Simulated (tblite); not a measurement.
## Run report: SnH2SCl2, geometry relaxation (part 1 of 2)

SnH2SCl2, computed with GFN2-xTB, R-SCC (tblite 0.8.0).

The geometry comes from this level: GFN2-xTB.

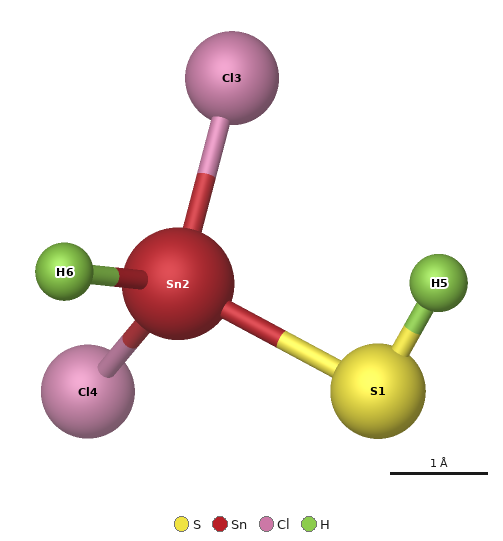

*The input geometry (ball-and-stick view, seen at a tilt; atoms are numbered from 1 in the order of the input). Sticks mark near contacts.*

Bond lengths as drawn: Cl–Sn 2.30 to 2.32 Å, H–S 1.33 Å, H–Sn 1.75 Å and S–Sn 2.42 Å.

Summary

| quantity | value |
| --- | --- |
| outcome | converged |
| total energy | −15.564037 hartree |
| basis functions | 38 |
| largest force | 0.001 eV/Å |
| HOMO | −11.21 eV |
| LUMO | −8.97 eV |
| dipole moment | 2.11 D |
| hardware | 1 thread of Intel Xeon @ 2.50GHz (Skylake/Cascade Lake), 189 GiB of memory available, shared host |
| wall time | 2 s |
| peak memory | 0.081 GiB |

Input file (calc.py)
```python
import json
import numpy as np
from tblite.interface import Calculator
from tblite.interface import symbols_to_numbers
from scipy.optimize import minimize

symbols = list(map(str, np.loadtxt("molecule.xyz", skiprows=2, usecols=0, dtype=str, ndmin=1)))
numbers = np.array(symbols_to_numbers(symbols))
positions = np.loadtxt("molecule.xyz", skiprows=2, usecols=(1, 2, 3), ndmin=2) / 0.52917721

calc = Calculator("GFN2-xTB", numbers, positions, charge=0, uhf=0)
calc.set("verbosity", 0)
calc.set("accuracy", 0.01)
last, frames, energies, grads = [None], [], [], []

def fun(x):
    calc.update(x.reshape(-1, 3))
    last[0] = calc.singlepoint(last[0])
    return float(last[0].get('energy')), last[0].get('gradient').ravel()

def show(x):
    e, g = fun(x)
    frames.append(x.reshape(-1, 3).tolist())
    energies.append(e)
    grads.append(g.reshape(-1, 3).tolist())
    print(f"{len(energies) - 1:4d} {e:16.9f} {np.abs(g).max():12.3e} {np.linalg.norm(g):12.3e}")

print("step      energy/Eh       max grad     grad norm")
show(positions.ravel())
opt = minimize(fun, positions.ravel(), jac=True, method="BFGS", callback=show, options={"gtol": 3e-05, "maxiter": 500})
print("converged:", opt.success, "-", opt.message)
fun(opt.x)
res = last[0]
final = opt.x.reshape(-1, 3)
print("final geometry (angstrom)")
for s, p in zip(symbols, final * 0.529177210903):
    print(f"{s:<2} {p[0]:12.6f} {p[1]:12.6f} {p[2]:12.6f}")
print(f"total energy: {res.get('energy'):.8f} Eh")
eps = np.atleast_2d(res.get("orbital-energies")) * 27.211386
occ = np.atleast_2d(res.get("orbital-occupations"))
filled = occ.sum(axis=0) if eps.shape[0] == 1 else occ[0]
homo = np.nonzero(filled > 0.5)[0].max()
print(f"HOMO {eps[0, homo]:.4f} eV")
if homo + 1 < eps.shape[1]:
    print(f"LUMO {eps[0, homo + 1]:.4f} eV, gap {eps[0, homo + 1] - eps[0, homo]:.4f} eV")
mu = res.get("dipole") * 2.541746
print(f"dipole: {np.linalg.norm(mu):.4f} D, components " + " ".join(f"{c:.4f}" for c in mu))
q = res.get("charges")
print("Charges:", " ".join(f"{s}{i + 1}={c:+.4f}" for i, (s, c) in enumerate(zip(symbols, q))))
out = {k: np.asarray(res.get(k)).tolist() for k in ("energy", "gradient", "charges", "dipole", "orbital-energies", "orbital-occupations")}
out.update(symbols=symbols, positions=(positions * 0.529177210903).tolist(), final=final.tolist(), frames=frames, step_energies=energies, grads=grads, success=bool(opt.success))
json.dump(out, open("results.json", "w"))
```

File molecule.xyz
```
6
start geometry
S     -0.439400     0.624930    -1.818940
Sn     0.352800    -0.297180     0.275280
Cl    -1.119520     0.391610     1.928850
Cl     0.208430    -2.594040     0.170320
H     -0.987760     1.698660    -1.265790
H      1.985440     0.176010     0.710280
```

Command:
```bash
python calc.py
```

The program's output
```
step      energy/Eh       max grad     grad norm
   0    -15.564035697    2.185e-04    4.238e-04
   1    -15.564035844    1.311e-04    2.767e-04
   2    -15.564035969    9.197e-05    1.415e-04
   3    -15.564035991    9.902e-05    1.394e-04
   4    -15.564036031    9.231e-05    1.289e-04
   5    -15.564036093    7.625e-05    1.261e-04
   6    -15.564036147    9.894e-05    1.600e-04
   7    -15.564036180    9.121e-05    1.645e-04
   8    -15.564036232    7.390e-05    1.402e-04
   9    -15.564036277    4.898e-05    8.651e-05
  10    -15.564036289    4.132e-05    7.121e-05
  11    -15.564036299    3.815e-05    7.731e-05
  12    -15.564036313    4.297e-05    9.776e-05
  13    -15.564036338    5.397e-05    1.242e-04
  14    -15.564036382    7.268e-05    1.537e-04
  15    -15.564036455    9.082e-05    1.828e-04
  16    -15.564036556    1.218e-04    1.987e-04
  17    -15.564036616    1.124e-04    1.697e-04
  18    -15.564036665    7.132e-05    1.260e-04
  19    -15.564036694    5.535e-05    1.113e-04
  20    -15.564036718    6.334e-05    1.113e-04
  21    -15.564036747    5.900e-05    1.173e-04
  22    -15.564036779    5.535e-05    1.279e-04
  23    -15.564036813    6.099e-05    1.386e-04
  24    -15.564036852    7.116e-05    1.420e-04
  25    -15.564036896    6.465e-05    1.361e-04
  26    -15.564036937    5.685e-05    1.336e-04
  27    -15.564036974    6.426e-05    1.469e-04
  28    -15.564037021    7.974e-05    1.724e-04
  29    -15.564037096    8.827e-05    1.992e-04
  30    -15.564037208    9.094e-05    1.988e-04
  31    -15.564037306    6.057e-05    1.336e-04
  32    -15.564037342    3.257e-05    6.618e-05
  33    -15.564037350    2.012e-05    4.750e-05
converged: True - Optimization terminated successfully.
final geometry (angstrom)
S     -0.430425     0.630552    -1.820188
Sn     0.356161    -0.295770     0.273800
Cl    -1.118617     0.398162     1.923038
Cl     0.205381    -2.591773     0.169192
H     -1.002193     1.688756    -1.259584
H      1.989682     0.170063     0.713743
total energy: -15.56403735 Eh
HOMO -11.2069 eV
LUMO -8.9699 eV, gap 2.2370 eV
dipole: 2.1124 D, components 1.2170 1.6905 0.3513
Charges: S1=-0.2527 Sn2=+0.3821 Cl3=-0.1838 Cl4=-0.1556 H5=+0.1823 H6=+0.0276
```

Trajectory as extended XYZ (Å, eV, eV/Å), 34 frames, from step=0 to step=33
```
6
Properties=species:S:1:pos:R:3:forces:R:3 step=0 energy=-423.51899
S    -0.4394    0.6249   -1.8189    0.0060  -0.0112  -0.0062
Sn    0.3528   -0.2972    0.2753   -0.0042  -0.0034  -0.0032
Cl   -1.1195    0.3916    1.9288    0.0000   0.0000  -0.0008
Cl    0.2084   -2.5940    0.1703    0.0000   0.0081   0.0002
H    -0.9878    1.6987   -1.2658   -0.0052   0.0073   0.0086
H     1.9854    0.1760    0.7103    0.0034  -0.0007   0.0014
6
Properties=species:S:1:pos:R:3:forces:R:3 step=1 energy=-423.51899
S    -0.4393    0.6248   -1.8190    0.0035  -0.0065  -0.0040
Sn    0.3528   -0.2972    0.2752   -0.0032  -0.0022  -0.0027
Cl   -1.1195    0.3916    1.9288   -0.0001   0.0000  -0.0009
Cl    0.2084   -2.5940    0.1703   -0.0001   0.0067   0.0002
H    -0.9878    1.6987   -1.2657   -0.0029   0.0028   0.0062
H     1.9855    0.1760    0.7103    0.0027  -0.0009   0.0012
6
Properties=species:S:1:pos:R:3:forces:R:3 step=2 energy=-423.51899
S    -0.4392    0.6246   -1.8191   -0.0008   0.0016  -0.0003
Sn    0.3527   -0.2973    0.2752   -0.0010   0.0006  -0.0016
Cl   -1.1195    0.3916    1.9288   -0.0002   0.0000  -0.0009
Cl    0.2084   -2.5938    0.1703   -0.0004   0.0037   0.0001
H    -0.9879    1.6988   -1.2655    0.0010  -0.0047   0.0019
H     1.9856    0.1760    0.7103    0.0014  -0.0012   0.0008
6
Properties=species:S:1:pos:R:3:forces:R:3 step=3 energy=-423.51900
S    -0.4392    0.6246   -1.8192   -0.0011   0.0021  -0.0001
Sn    0.3526   -0.2973    0.2751   -0.0003   0.0014  -0.0013
Cl   -1.1195    0.3916    1.9288   -0.0003   0.0000  -0.0009
Cl    0.2084   -2.5937    0.1703   -0.0004   0.0029   0.0000
H    -0.9879    1.6988   -1.2655    0.0012  -0.0051   0.0015
H     1.9856    0.1760    0.7104    0.0009  -0.0013   0.0007
6
Properties=species:S:1:pos:R:3:forces:R:3 step=4 energy=-423.51900
S    -0.4392    0.6246   -1.8192   -0.0011   0.0020  -0.0003
Sn    0.3526   -0.2973    0.2751    0.0007   0.0024  -0.0007
Cl   -1.1195    0.3916    1.9288   -0.0003   0.0001  -0.0009
Cl    0.2084   -2.5936    0.1703   -0.0006   0.0016  -0.0001
H    -0.9879    1.6987   -1.2654    0.0010  -0.0047   0.0015
H     1.9856    0.1759    0.7104    0.0003  -0.0014   0.0005
6
Properties=species:S:1:pos:R:3:forces:R:3 step=5 energy=-423.51900
S    -0.4392    0.6246   -1.8193   -0.0007   0.0012  -0.0009
Sn    0.3525   -0.2972    0.2750    0.0024   0.0039   0.0002
Cl   -1.1196    0.3916    1.9287   -0.0005   0.0002  -0.0009
Cl    0.2084   -2.5933    0.1703   -0.0008  -0.0005  -0.0002
H    -0.9879    1.6985   -1.2652    0.0002  -0.0033   0.0016
H     1.9857    0.1758    0.7104   -0.0006  -0.0015   0.0001
6
Properties=species:S:1:pos:R:3:forces:R:3 step=6 energy=-423.51900
S    -0.4392    0.6246   -1.8194    0.0002  -0.0003  -0.0016
Sn    0.3525   -0.2971    0.2748    0.0041   0.0051   0.0012
Cl   -1.1196    0.3916    1.9286   -0.0006   0.0005  -0.0009
Cl    0.2083   -2.5930    0.1703   -0.0009  -0.0028  -0.0004
H    -0.9879    1.6981   -1.2649   -0.0011  -0.0010   0.0020
H     1.9858    0.1757    0.7105   -0.0016  -0.0014  -0.0002
6
Properties=species:S:1:pos:R:3:forces:R:3 step=7 energy=-423.51900
S    -0.4392    0.6246   -1.8195    0.0006  -0.0010  -0.0017
Sn    0.3525   -0.2970    0.2748    0.0043   0.0047   0.0014
Cl   -1.1196    0.3916    1.9285   -0.0006   0.0006  -0.0009
Cl    0.2083   -2.5928    0.1703   -0.0009  -0.0032  -0.0005
H    -0.9879    1.6979   -1.2647   -0.0017   0.0001   0.0020
H     1.9859    0.1756    0.7106   -0.0016  -0.0013  -0.0003
6
Properties=species:S:1:pos:R:3:forces:R:3 step=8 energy=-423.51900
S    -0.4392    0.6246   -1.8196    0.0011  -0.0013  -0.0012
Sn    0.3526   -0.2967    0.2747    0.0038   0.0030   0.0013
Cl   -1.1196    0.3916    1.9284   -0.0006   0.0009  -0.0010
Cl    0.2082   -2.5926    0.1703   -0.0008  -0.0028  -0.0005
H    -0.9879    1.6976   -1.2644   -0.0024   0.0011   0.0016
H     1.9859    0.1755    0.7106   -0.0012  -0.0008  -0.0002
6
Properties=species:S:1:pos:R:3:forces:R:3 step=9 energy=-423.51900
S    -0.4392    0.6246   -1.8198    0.0013  -0.0007   0.0001
Sn    0.3528   -0.2964    0.2746    0.0020  -0.0003   0.0007
Cl   -1.1197    0.3917    1.9283   -0.0003   0.0011  -0.0012
Cl    0.2081   -2.5925    0.1703   -0.0006  -0.0012  -0.0004
H    -0.9880    1.6973   -1.2641   -0.0025   0.0011   0.0007
H     1.9860    0.1753    0.7107    0.0001  -0.0001   0.0001
6
Properties=species:S:1:pos:R:3:forces:R:3 step=10 energy=-423.51900
S    -0.4392    0.6246   -1.8198    0.0010   0.0001   0.0009
Sn    0.3528   -0.2964    0.2746    0.0011  -0.0013   0.0003
Cl   -1.1197    0.3917    1.9283   -0.0001   0.0011  -0.0013
Cl    0.2081   -2.5925    0.1703   -0.0005  -0.0003  -0.0003
H    -0.9880    1.6973   -1.2641   -0.0021   0.0003   0.0002
H     1.9860    0.1753    0.7107    0.0007   0.0001   0.0003
6
Properties=species:S:1:pos:R:3:forces:R:3 step=11 energy=-423.51900
S    -0.4391    0.6246   -1.8198    0.0006   0.0010   0.0015
Sn    0.3529   -0.2964    0.2747    0.0001  -0.0020  -0.0001
Cl   -1.1197    0.3917    1.9282    0.0000   0.0011  -0.0014
Cl    0.2081   -2.5925    0.1703   -0.0004   0.0004  -0.0003
H    -0.9881    1.6973   -1.2641   -0.0016  -0.0008  -0.0003
H     1.9860    0.1753    0.7107    0.0013   0.0002   0.0004
6
Properties=species:S:1:pos:R:3:forces:R:3 step=12 energy=-423.51900
S    -0.4391    0.6246   -1.8197    0.0002   0.0019   0.0021
Sn    0.3530   -0.2964    0.2747   -0.0008  -0.0022  -0.0004
Cl   -1.1197    0.3918    1.9282    0.0002   0.0010  -0.0014
Cl    0.2081   -2.5926    0.1703   -0.0003   0.0008  -0.0002
H    -0.9882    1.6973   -1.2640   -0.0010  -0.0018  -0.0006
H     1.9860    0.1752    0.7107    0.0017   0.0003   0.0006
6
Properties=species:S:1:pos:R:3:forces:R:3 step=13 energy=-423.51900
S    -0.4390    0.6246   -1.8197   -0.0001   0.0027   0.0025
Sn    0.3531   -0.2964    0.2747   -0.0018  -0.0022  -0.0007
Cl   -1.1198    0.3919    1.9280    0.0004   0.0008  -0.0014
Cl    0.2080   -2.5926    0.1702   -0.0002   0.0011  -0.0001
H    -0.9884    1.6973   -1.2640   -0.0005  -0.0028  -0.0010
H     1.9860    0.1752    0.7107    0.0022   0.0003   0.0008
6
Properties=species:S:1:pos:R:3:forces:R:3 step=14 energy=-423.51901
S    -0.4389    0.6247   -1.8196   -0.0004   0.0035   0.0028
Sn    0.3534   -0.2964    0.2747   -0.0031  -0.0018  -0.0010
Cl   -1.1198    0.3921    1.9277    0.0007   0.0006  -0.0013
Cl    0.2079   -2.5926    0.1702    0.0000   0.0011  -0.0001
H    -0.9888    1.6971   -1.2638    0.0001  -0.0037  -0.0014
H     1.9862    0.1751    0.7108    0.0027   0.0003   0.0009
6
Properties=species:S:1:pos:R:3:forces:R:3 step=15 energy=-423.51901
S    -0.4386    0.6248   -1.8195   -0.0005   0.0042   0.0027
Sn    0.3538   -0.2965    0.2747   -0.0047  -0.0010  -0.0012
Cl   -1.1199    0.3925    1.9272    0.0012   0.0004  -0.0011
Cl    0.2077   -2.5926    0.1700    0.0002   0.0006   0.0001
H    -0.9894    1.6967   -1.2634    0.0006  -0.0045  -0.0017
H     1.9865    0.1750    0.7109    0.0033   0.0003   0.0011
6
Properties=species:S:1:pos:R:3:forces:R:3 step=16 energy=-423.51901
S    -0.4381    0.6251   -1.8192   -0.0002   0.0043   0.0017
Sn    0.3544   -0.2965    0.2747   -0.0063   0.0008  -0.0012
Cl   -1.1200    0.3932    1.9261    0.0016   0.0001  -0.0004
Cl    0.2072   -2.5924    0.1698    0.0005  -0.0008   0.0002
H    -0.9906    1.6959   -1.2627    0.0007  -0.0045  -0.0016
H     1.9871    0.1746    0.7113    0.0036   0.0002   0.0013
```
